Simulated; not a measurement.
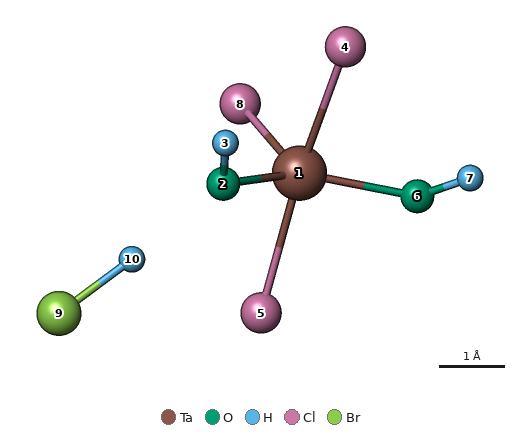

The structure as given in the input (ball-and-stick view, seen at a tilt; atoms are numbered from 1 in the order of the input). Sticks mark near contacts. Bond lengths as drawn: Br–H 1.46 Å, Cl–Ta 2.30 to 2.40 Å, H–O 0.97 to 0.98 Å and O–Ta 1.89 to 1.94 Å.

## TaH$_{3}$BrCl$_{3}$O$_{2}$: nudged elastic band

TaH$_{3}$BrCl$_{3}$O$_{2}$, computed with RKS PBE/def2-SVP.

It belongs to a series of runs on one base structure; here: band between the two ends. Figures and captions count atoms from 1; the log counts them from 0 in places.

## Input
```yaml
crystal:
  periodic: [false, false, false]
  atoms:
    - { symbol: Ta, position_ang: [-0.361938, 0.013468, 0.143448] }
    - { symbol: O, position_ang: [1.397794, -0.797551, 0.16528] }
    - { symbol: H, position_ang: [1.936626, -0.819967, 0.980943] }
    - { symbol: Cl, position_ang: [0.090251, 0.324841, 2.479287] }
    - { symbol: Cl, position_ang: [-0.234363, -0.024713, -2.183464] }
    - { symbol: O, position_ang: [-0.96434, 1.805492, 0.153948] }
    - { symbol: H, position_ang: [-0.823074, 2.57562, 0.734016] }
    - { symbol: Cl, position_ang: [-2.087483, -1.477772, 0.406008] }
    - { symbol: Br, position_ang: [3.153946, -2.515051, -2.09359] }
    - { symbol: H, position_ang: [2.354579, -1.743467, -1.150675] }
basis:
  gaussian: { orbitals: def2-SVP }
hamiltonian:
  xc: pbe
neb:
  order_check: false
  images: 7
  f_tol: 0.05
  max_iterations: 60
  final_atoms:
    - { symbol: Ta, position_ang: [-0.2383028, -0.60302929, -0.05971427] }
    - { symbol: O, position_ang: [1.99163787, 0.1943725, -0.06038687] }
    - { symbol: H, position_ang: [2.30171833, 0.04014937, 0.85950795] }
    - { symbol: Cl, position_ang: [0.42893004, -1.08876635, 2.17184124] }
    - { symbol: Cl, position_ang: [-0.16711784, 0.14371746, -2.30704287] }
    - { symbol: O, position_ang: [-0.5919477, 1.19519269, 0.41840393] }
    - { symbol: H, position_ang: [-0.41195855, 2.08365038, 0.06193968] }
    - { symbol: Cl, position_ang: [-2.35239334, -1.48608145, 0.02605833] }
    - { symbol: Br, position_ang: [1.0029365, -2.68771411, -0.87286341] }
    - { symbol: H, position_ang: [2.49849548, -0.45059121, -0.60254273] }
  initial_path:
    images:
      - { positions_ang: [[-0.361938, 0.013468, 0.143448], [1.397794, -0.797551, 0.16528], [1.936626, -0.819967, 0.980943], [0.090251, 0.324841, 2.479287], [-0.234363, -0.024713, -2.183464], [-0.96434, 1.805492, 0.153948], [-0.823074, 2.57562, 0.734016], [-2.087483, -1.477772, 0.406008], [3.153946, -2.515051, -2.09359], [2.354579, -1.743467, -1.150675]] }
      - { positions_ang: [[-0.26370455, 0.02207074, 0.10261534], [1.64389338, -0.65271398, 0.15251084], [2.10529803, -0.81359259, 0.96353474], [0.0393105, 0.24698387, 2.47087667], [-0.1318966, 0.00205161, -2.25895074], [-0.91733795, 1.82895435, 0.10513135], [-0.93915491, 2.44526724, 0.75448564], [-1.92366956, -1.59301236, 0.27115222], [2.55629618, -2.50083169, -1.91849061], [2.29296348, -1.6442772, -1.00766445]] }
      - { positions_ang: [[-0.16547111, 0.03067349, 0.06178268], [1.88999276, -0.50787695, 0.13974169], [2.27397006, -0.80721818, 0.94612649], [-0.01163001, 0.16912674, 2.46246633], [-0.0294302, 0.02881623, -2.33443748], [-0.87033589, 1.85241671, 0.0563147], [-1.05523581, 2.31491449, 0.77495527], [-1.75985612, -1.70825272, 0.13629644], [1.95864637, -2.48661238, -1.74339121], [2.23134795, -1.54508741, -0.86465391]] }
      - { positions_ang: [[-0.06723766, 0.03927623, 0.02095001], [2.13609214, -0.36303993, 0.12697253], [2.44264209, -0.80084378, 0.92871823], [-0.06257051, 0.09126962, 2.454056], [0.07303619, 0.05558084, -2.40992422], [-0.82333384, 1.87587906, 0.00749806], [-1.17131672, 2.18456173, 0.79542491], [-1.59604268, -1.82349308, 0.00144066], [1.36099655, -2.47239308, -1.56829182], [2.16973243, -1.44589761, -0.72164336]] }
      - { positions_ang: [[0.03099579, 0.04787897, -0.01988265], [2.38219152, -0.21820291, 0.11420337], [2.61131412, -0.79446937, 0.91130997], [-0.11351101, 0.01341249, 2.44564566], [0.17550259, 0.08234545, -2.48541096], [-0.77633178, 1.89934142, -0.04131859], [-1.28739763, 2.05420898, 0.81589454], [-1.43222924, -1.93873344, -0.13341511], [0.76334673, -2.45817377, -1.39319242], [2.10811691, -1.34670782, -0.57863282]] }
      - { positions_ang: [[-0.03632886, -0.11484809, -0.02984055], [2.28455311, -0.11505906, 0.07055581], [2.53391518, -0.58581468, 0.89835947], [0.02209925, -0.26213222, 2.37719456], [0.08984748, 0.09768845, -2.44081894], [-0.73023576, 1.72330423, 0.07361204], [-1.06853786, 2.06156933, 0.62740583], [-1.66227027, -1.82557044, -0.09354675], [0.82324418, -2.51555885, -1.26311017], [2.20571155, -1.12267867, -0.5846103]] }
      - { positions_ang: [[-0.1036535, -0.27757516, -0.03979846], [2.18691469, -0.0119152, 0.02690825], [2.45651623, -0.37716, 0.88540896], [0.15770951, -0.53767693, 2.30874345], [0.00419238, 0.11303145, -2.39622691], [-0.68413974, 1.54726705, 0.18854267], [-0.84967809, 2.06892968, 0.43891711], [-1.89231129, -1.71240744, -0.05367839], [0.88314162, -2.57294394, -1.13302791], [2.3033062, -0.89864951, -0.59058777]] }
      - { positions_ang: [[-0.17097815, -0.44030223, -0.04975636], [2.08927628, 0.09122865, -0.01673931], [2.37911728, -0.16850531, 0.87245846], [0.29331978, -0.81322164, 2.24029234], [-0.08146273, 0.12837446, -2.35163489], [-0.63804372, 1.37122987, 0.3034733], [-0.63081832, 2.07629003, 0.2504284], [-2.12235232, -1.59924444, -0.01381003], [0.94303906, -2.63032902, -1.00294566], [2.40090084, -0.67462036, -0.59656525]] }
      - { positions_ang: [[-0.2383028, -0.60302929, -0.05971427], [1.99163787, 0.1943725, -0.06038687], [2.30171833, 0.04014937, 0.85950795], [0.42893004, -1.08876635, 2.17184124], [-0.16711784, 0.14371746, -2.30704287], [-0.5919477, 1.19519269, 0.41840393], [-0.41195855, 2.08365038, 0.06193968], [-2.35239334, -1.48608145, 0.02605833], [1.0029365, -2.68771411, -0.87286341], [2.49849548, -0.45059121, -0.60254273]] }
```

Machine: 4 threads of Intel Xeon @ 2.50GHz (Skylake/Cascade Lake), 12 GiB of memory available, shared host.

Launch command:
```bash
dft run input.yaml --threads 4 --pin off --max-ram 5120MiB --backend cpu --events-out ev --progress --plain --runs-dir out
```

## Output
```
Engine: dft, x86_64-unknown-linux-gnu
Functional definition: PBE
  parameter kappa = 0.804
  parameter beta = 0.06672455060314922
  exchange = pbe_x(kappa = kappa, mu = beta*pi^2/3)
  correlation = pbe_c(beta = beta)
1694 factors; their error is unknown
mean field evaluation 1: about -113252.7588 eV, gradient 8.1e1 eV
mean field evaluation 2: about -112999.4258 eV, gradient 3.0e2 eV
mean field evaluation 4: about -113261.3881 eV, gradient 3.6e1 eV
mean field evaluation 8: about -113264.6723 eV, gradient 3.7e-1 eV
mean field evaluation 16: about -113264.5546 eV, gradient 6.0e-3 eV
mean field -113264.55463314 eV, -4162.3956092954 hartree, gradient 4.3e-5 eV, S^2 0.000000; 0 other end points of the search recorded, 0 dependent functions left out
the calculation of the forces begins
reference -113264.55469788 eV, -4162.3956116746 hartree; 59, 59 occupied and 102, 102 virtual orbitals, 1694 factors
1694 factors; their error is unknown
mean field evaluation 32: about -113265.2497 eV, gradient 2.5e-1 eV
mean field -113265.12825550 eV, -4162.4166895283 hartree, gradient 3.8e-5 eV, S^2 0.000000; 0 other end points of the search recorded, 0 dependent functions left out
[... from here on the field's lines of each further geometry are left out, up to the last ...]
NEB iter   1: max|band force component| = 7.302e1 eV/Å  barrier→ = 9.9613 eV  barrier← = 10.5350 eV  Δτ_max = 0.2000 Å  (427 SCF iters)
NEB iter   2: max|band force component| = 6.944e0 eV/Å  barrier→ = 2.6876 eV  barrier← = 3.2613 eV  Δτ_max = 0.2000 Å  (283 SCF iters)
NEB iter   3: max|band force component| = 4.461e0 eV/Å  barrier→ = 1.1270 eV  barrier← = 1.7006 eV  Δτ_max = 0.2000 Å  (265 SCF iters)
NEB iter   4: max|band force component| = 1.375e0 eV/Å  barrier→ = 0.6619 eV  barrier← = 1.2356 eV  Δτ_max = 0.2000 Å  (261 SCF iters)
NEB iter   5: max|band force component| = 1.338e0 eV/Å  barrier→ = 0.4373 eV  barrier← = 1.0110 eV  Δτ_max = 0.1973 Å  (249 SCF iters)
NEB iter   6: max|band force component| = 8.985e-1 eV/Å  barrier→ = 0.4867 eV  barrier← = 1.0603 eV  Δτ_max = 0.2000 Å  (248 SCF iters)
NEB iter   7: max|band force component| = 1.444e0 eV/Å  barrier→ = 0.5121 eV  barrier← = 1.0857 eV  Δτ_max = 0.1001 Å  (249 SCF iters)
NEB iter   8: max|band force component| = 5.576e-1 eV/Å  barrier→ = 0.4750 eV  barrier← = 1.0487 eV  Δτ_max = 0.0500 Å  (240 SCF iters)
NEB iter   9: max|band force component| = 4.261e-1 eV/Å  barrier→ = 0.3682 eV  barrier← = 0.9418 eV  CI = image 4  Δτ_max = 0.0501 Å  (234 SCF iters)
NEB iter  10: max|band force component| = 3.719e-1 eV/Å  barrier→ = 0.3563 eV  barrier← = 0.9300 eV  CI = image 4  Δτ_max = 0.1005 Å  (227 SCF iters)
NEB iter  11: max|band force component| = 3.406e-1 eV/Å  barrier→ = 0.3105 eV  barrier← = 0.8841 eV  CI = image 4  Δτ_max = 0.2000 Å  (239 SCF iters)
NEB iter  12: max|band force component| = 3.153e-1 eV/Å  barrier→ = 0.2499 eV  barrier← = 0.8235 eV  CI = image 4  Δτ_max = 0.2000 Å  (251 SCF iters)
NEB iter  13: max|band force component| = 5.153e-1 eV/Å  barrier→ = 0.2145 eV  barrier← = 0.7881 eV  CI = image 4  Δτ_max = 0.1007 Å  (251 SCF iters)
NEB iter  14: max|band force component| = 3.360e-1 eV/Å  barrier→ = 0.2063 eV  barrier← = 0.7799 eV  CI = image 4  Δτ_max = 0.0989 Å  (238 SCF iters)
NEB iter  15: max|band force component| = 2.363e-1 eV/Å  barrier→ = 0.2032 eV  barrier← = 0.7768 eV  CI = image 4  Δτ_max = 0.0997 Å  (228 SCF iters)
NEB iter  16: max|band force component| = 1.173e-1 eV/Å  barrier→ = 0.1984 eV  barrier← = 0.7720 eV  CI = image 4  Δτ_max = 0.1147 Å  (228 SCF iters)
NEB iter  17: max|band force component| = 1.352e-1 eV/Å  barrier→ = 0.1962 eV  barrier← = 0.7698 eV  CI = image 4  Δτ_max = 0.0589 Å  (227 SCF iters)
NEB iter  18: max|band force component| = 8.415e-2 eV/Å  barrier→ = 0.1953 eV  barrier← = 0.7689 eV  CI = image 4  Δτ_max = 0.0581 Å  (220 SCF iters)
NEB iter  19: max|band force component| = 5.888e-2 eV/Å  barrier→ = 0.1945 eV  barrier← = 0.7682 eV  CI = image 4  Δτ_max = 0.0575 Å  (214 SCF iters)
NEB iter  20: max|band force component| = 1.248e-1 eV/Å  barrier→ = 0.1941 eV  barrier← = 0.7677 eV  CI = image 4  Δτ_max = 0.0290 Å  (232 SCF iters)
the calculation of the forces begins
reference -113265.11529697 eV, -4162.4162133109 hartree; 59, 59 occupied and 102, 102 virtual orbitals, 1694 factors
1694 factors; their error is unknown
mean field -113264.36084775 eV, -4162.3884878137 hartree, gradient 1.6e-5 eV, S^2 0.000000; 1 other end points of the search recorded, 0 dependent functions left out
the calculation of the forces begins
reference -113264.36091342 eV, -4162.3884902271 hartree; 59, 59 occupied and 102, 102 virtual orbitals, 1694 factors
NEB iter  21: max|band force component| = 4.677e-2 eV/Å  barrier→ = 0.1938 eV  barrier← = 0.7674 eV  CI = image 4  Δτ_max = 0.0000 Å  (466 SCF iters)
```

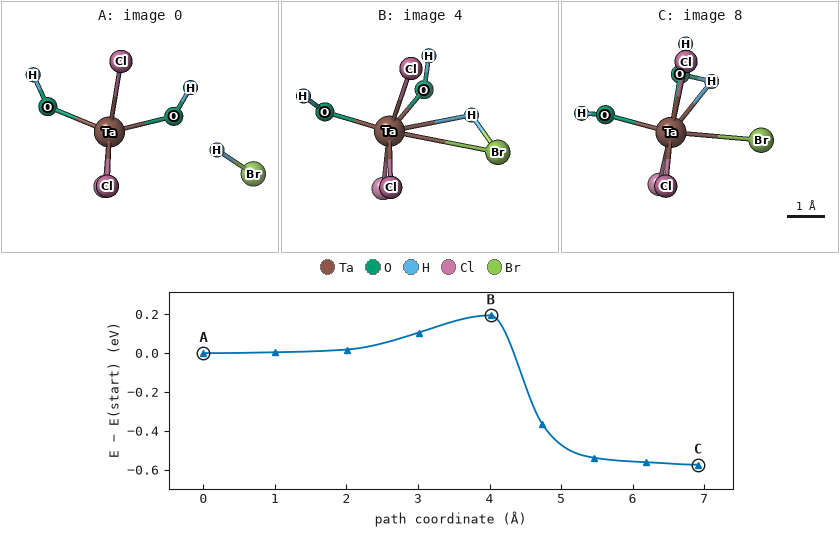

Images of the last band (counted from 0; ball-and-stick, seen at a tilt) above the energy along the path; the line is a cubic interpolation that uses the forces. The highest image is number 4, 0.194 eV above the start and 0.767 eV above the end (the climbing image); the end lies 0.574 eV below the start. The path is 6.91 Å long. The band converged in 21 iterations.

```
Total energy: -113264.36091342 eV, -4162.3884902271 hartree
Atom 0 at    -0.023536    -0.120115    -0.176197 Å, force    -0.002342     0.012916    -0.005678 eV/Å
Atom 1 at     2.003920    -0.051044    -0.146226 Å, force     0.005329    -0.000132    -0.009906 eV/Å
Atom 2 at     2.427031     0.034807     0.732357 Å, force    -0.003213    -0.001358     0.004111 eV/Å
Atom 3 at     0.210808    -0.696000     2.126189 Å, force     0.000570     0.000341     0.002607 eV/Å
Atom 4 at     0.151608     0.208207    -2.479759 Å, force    -0.000134    -0.000654     0.003311 eV/Å
Atom 5 at    -0.606439     1.612970     0.227388 Å, force    -0.001861    -0.020277     0.010176 eV/Å
Atom 6 at    -1.089743     2.011293     0.974136 Å, force     0.002890     0.010498    -0.006152 eV/Å
Atom 7 at    -2.011679    -1.321235    -0.307272 Å, force     0.000000    -0.003435    -0.001413 eV/Å
Atom 8 at     1.304964    -2.821579    -0.782342 Å, force     0.000137     0.005432    -0.001258 eV/Å
Atom 9 at     2.095064    -1.516404    -0.533072 Å, force    -0.001376    -0.003331     0.004201 eV/Å
Dipole moment:     0.118521     0.517268     0.432626 e Å
this run last wrote the band of iteration 21 to [file]
```

## The last band as extended XYZ (Å, eV, eV/Å)
```
10
Properties=species:S:1:pos:R:3:forces:R:3 image=0 energy=-113264.55463
Ta   -0.3619    0.0135    0.1434   -0.0086   0.0071   0.0024
O     1.3978   -0.7976    0.1653    0.0119  -0.0040  -0.0054
H     1.9366   -0.8200    0.9809   -0.0049   0.0019   0.0003
Cl    0.0903    0.3248    2.4793   -0.0046   0.0014   0.0005
Cl   -0.2344   -0.0247   -2.1835    0.0018  -0.0008  -0.0021
O    -0.9643    1.8055    0.1539    0.0065   0.0149   0.0156
H    -0.8231    2.5756    0.7340   -0.0015  -0.0226  -0.0147
Cl   -2.0875   -1.4778    0.4060   -0.0006   0.0009   0.0035
Br    3.1539   -2.5151   -2.0936   -0.0252   0.0251   0.0274
H     2.3546   -1.7435   -1.1507    0.0252  -0.0239  -0.0274
10
Properties=species:S:1:pos:R:3:forces:R:3 image=1 energy=-113264.55042
Ta   -0.2838    0.0831    0.0789   -0.0015   0.0002   0.0001
O     1.5487   -0.5432    0.0690    0.0001  -0.0026   0.0011
H     2.0849   -0.5588    0.8864   -0.0010  -0.0021   0.0010
Cl    0.1032    0.2360    2.4439   -0.0001   0.0018   0.0004
Cl   -0.1355    0.2860   -2.2386    0.0006  -0.0015   0.0008
O    -1.0677    1.7974    0.2441    0.0006  -0.0007   0.0001
H    -1.0198    2.4908    0.9267    0.0000   0.0014  -0.0016
Cl   -1.8462   -1.5948    0.1734   -0.0014   0.0011   0.0016
Br    2.7792   -3.0021   -1.8490    0.0026   0.0015  -0.0033
H     2.2990   -1.8534   -1.0996    0.0002   0.0009  -0.0002
10
Properties=species:S:1:pos:R:3:forces:R:3 image=2 energy=-113264.53634
Ta   -0.2038    0.1357   -0.0216   -0.0083   0.0030   0.0034
O     1.6796   -0.3006   -0.0540   -0.0011  -0.0086   0.0014
H     2.2210   -0.2973    0.7599   -0.0051  -0.0099   0.0029
Cl    0.0729   -0.0062    2.3579   -0.0022   0.0129   0.0027
Cl   -0.0943    0.5294   -2.3193   -0.0012   0.0037   0.0027
O    -1.0144    1.8154    0.2962   -0.0037   0.0004   0.0023
H    -1.0390    2.3663    1.0998    0.0003   0.0085  -0.0033
Cl   -1.6973   -1.6103   -0.1267    0.0037   0.0003   0.0033
Br    2.3297   -3.3342   -1.3981    0.0170  -0.0057  -0.0108
H     2.2075   -1.9573   -0.9588    0.0006  -0.0046  -0.0046
10
Properties=species:S:1:pos:R:3:forces:R:3 image=3 energy=-113264.44913
Ta   -0.1020    0.0711   -0.1048   -0.0034   0.0300   0.0046
O     1.8405   -0.0828   -0.0943   -0.0232  -0.0039   0.0064
H     2.3340   -0.0552    0.7491   -0.0135  -0.0136   0.0049
Cl    0.0837   -0.4168    2.2282   -0.0180   0.0362   0.0137
Cl    0.0364    0.3829   -2.4149   -0.0103   0.0197   0.0094
O    -0.7910    1.7763    0.2675   -0.0269   0.0193   0.0026
H    -1.0349    2.2118    1.1039    0.0123   0.0306   0.0100
Cl   -1.8091   -1.4882   -0.2895    0.0238  -0.0222  -0.0015
Br    1.7440   -3.2118   -1.0466    0.0531  -0.0491  -0.0247
H     2.1603   -1.8463   -0.7634    0.0062  -0.0470  -0.0254
10
Properties=species:S:1:pos:R:3:forces:R:3 image=4 energy=-113264.36085
Ta   -0.0235   -0.1201   -0.1762   -0.0023   0.0129  -0.0057
O     2.0039   -0.0510   -0.1462    0.0053  -0.0001  -0.0099
H     2.4270    0.0348    0.7324   -0.0032  -0.0014   0.0041
Cl    0.2108   -0.6960    2.1262    0.0006   0.0003   0.0026
Cl    0.1516    0.2082   -2.4798   -0.0001  -0.0007   0.0033
O    -0.6064    1.6130    0.2274   -0.0019  -0.0203   0.0102
H    -1.0897    2.0113    0.9741    0.0029   0.0105  -0.0062
Cl   -2.0117   -1.3212   -0.3073    0.0000  -0.0034  -0.0014
Br    1.3050   -2.8216   -0.7823    0.0001   0.0054  -0.0013
H     2.0951   -1.5164   -0.5331   -0.0014  -0.0033   0.0042
10
Properties=species:S:1:pos:R:3:forces:R:3 image=5 energy=-113264.92030
Ta   -0.1134   -0.3528   -0.2363   -0.0666  -0.2041  -0.0676
O     2.1373   -0.0843   -0.1779    0.1274   0.0093  -0.0542
H     2.4398    0.0097    0.7509    0.0075  -0.0596   0.0153
Cl    0.2779   -0.6915    2.1013    0.0447   0.0057   0.0135
Cl    0.1733    0.2043   -2.4834    0.0218   0.0083   0.0074
O    -0.6169    1.4227    0.1950    0.0045  -0.1623  -0.0219
H    -0.9789    1.9670    0.9186    0.1157  -0.0401  -0.0286
Cl   -2.1805   -1.3298   -0.3186   -0.1657  -0.0039  -0.0173
Br    1.0254   -2.7421   -0.6950   -0.2691   0.0684   0.0438
H     2.2980   -1.0623   -0.4194    0.1799   0.3781   0.1096
10
Properties=species:S:1:pos:R:3:forces:R:3 image=6 energy=-113265.09270
Ta   -0.1996   -0.5032   -0.2425   -0.0048  -0.0154   0.0120
O     2.0758    0.0921   -0.1473   -0.0089   0.0248   0.0030
H     2.3040   -0.0033    0.8049   -0.0186  -0.0069   0.0072
Cl    0.3119   -0.7514    2.1026   -0.0088  -0.0092  -0.0033
Cl    0.1361    0.0274   -2.4948    0.0002  -0.0154  -0.0028
O    -0.6047    1.2925    0.1827    0.0005  -0.0037  -0.0064
H    -0.6513    1.9647    0.8837    0.0377  -0.0042   0.0014
Cl   -2.3451   -1.3181   -0.2901   -0.0179   0.0026  -0.0013
Br    0.9051   -2.7927   -0.5857   -0.0096  -0.0072   0.0031
H     2.5297   -0.6671   -0.5783    0.0302   0.0344  -0.0129
10
Properties=species:S:1:pos:R:3:forces:R:3 image=7 energy=-113265.11523
Ta   -0.2537   -0.5869   -0.1342    0.0130  -0.0159  -0.0079
O     1.9826    0.1890   -0.0566    0.0221  -0.0098   0.0256
H     2.3195   -0.1424    0.8056   -0.0100   0.0119   0.0018
Cl    0.3267   -0.9193    2.1644    0.0071  -0.0200  -0.0009
Cl    0.0609   -0.0215   -2.4042   -0.0145   0.0227   0.0014
O    -0.6515    1.2050    0.2772   -0.0162   0.0093  -0.0222
H    -0.3924    2.1106    0.5137    0.0199   0.0050  -0.0103
Cl   -2.3894   -1.4219   -0.1679    0.0021  -0.0002   0.0050
Br    0.9549   -2.7810   -0.6278    0.0011  -0.0153   0.0129
H     2.5044   -0.2906   -0.7349   -0.0246   0.0122  -0.0054
10
Properties=species:S:1:pos:R:3:forces:R:3 image=8 energy=-113265.12826
Ta   -0.2383   -0.6030   -0.0597    0.0003   0.0002  -0.0038
O     1.9916    0.1944   -0.0604   -0.0031   0.0001  -0.0022
H     2.3017    0.0401    0.8595    0.0001  -0.0014  -0.0058
Cl    0.4289   -1.0888    2.1718   -0.0012  -0.0014   0.0017
Cl   -0.1671    0.1437   -2.3070    0.0001   0.0014   0.0037
O    -0.5919    1.1952    0.4184    0.0003   0.0228  -0.0048
H    -0.4120    2.0837    0.0619   -0.0017  -0.0179   0.0055
Cl   -2.3524   -1.4861    0.0261    0.0007  -0.0003   0.0011
Br    1.0029   -2.6877   -0.8729    0.0036  -0.0030  -0.0007
H     2.4985   -0.4506   -0.6025    0.0009  -0.0005   0.0053
```

## Key numbers

| quantity | value |
| --- | --- |
| outcome | converged |
| highest image above the start | 0.194 eV |
| highest image above the end | 0.767 eV |
| wall time | 7.4 min (CPU time 27 min) |
| peak memory | 0.32 GiB |

Whether the highest image is a saddle point, and of what order, was not checked.
